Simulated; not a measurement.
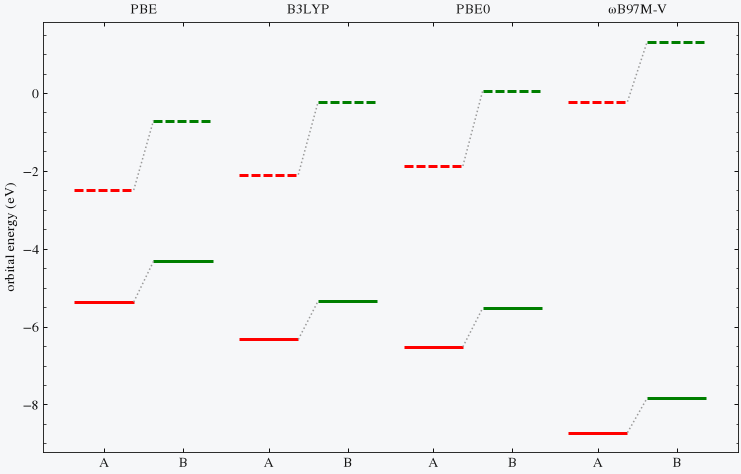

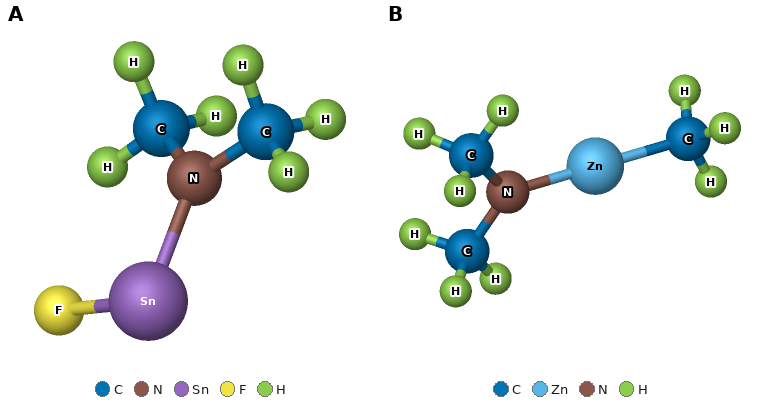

One change: A, C₂H₆FNSn (SMILES C[N](C)[Sn][F]), becomes B, C₃H₉NZn (SMILES [CH3][Zn][N](C)C). SnF (bound through Sn) on N is replaced by CH₃Zn (bound through Zn). HOMO (solid) and LUMO (dashed) computed in def2-TZVPP at PBE0-D4/def2-TZVP geometries, both minima by their frequencies, gas phase. Empty levels above zero depend strongly on the basis.

> What does the change do to HOMO and LUMO?

PBE: the HOMO rises by 1.04 eV, the LUMO rises by 1.79 eV, and the separation goes from 2.87 to 3.62 eV. B3LYP: the HOMO rises by 0.98 eV, the LUMO rises by 1.86 eV, and the separation goes from 4.23 to 5.11 eV. PBE0: the HOMO rises by 0.99 eV, the LUMO rises by 1.92 eV, and the separation goes from 4.65 to 5.58 eV. ωB97M-V: the HOMO rises by 0.89 eV, the LUMO rises by 1.54 eV, and the separation goes from 8.50 to 9.15 eV.

> Do the functionals agree on the effect?

They agree on the direction for both levels; the HOMO shift lies between 0.89 and 1.04 eV and the LUMO shift between 1.54 and 1.92 eV, while the separations themselves differ by up to 5.6 eV between functionals.

Known limits of this run: core potentials past krypton; spin-orbit coupling is left out, and with Sn it can shift these values; one conformer of each flexible molecule.
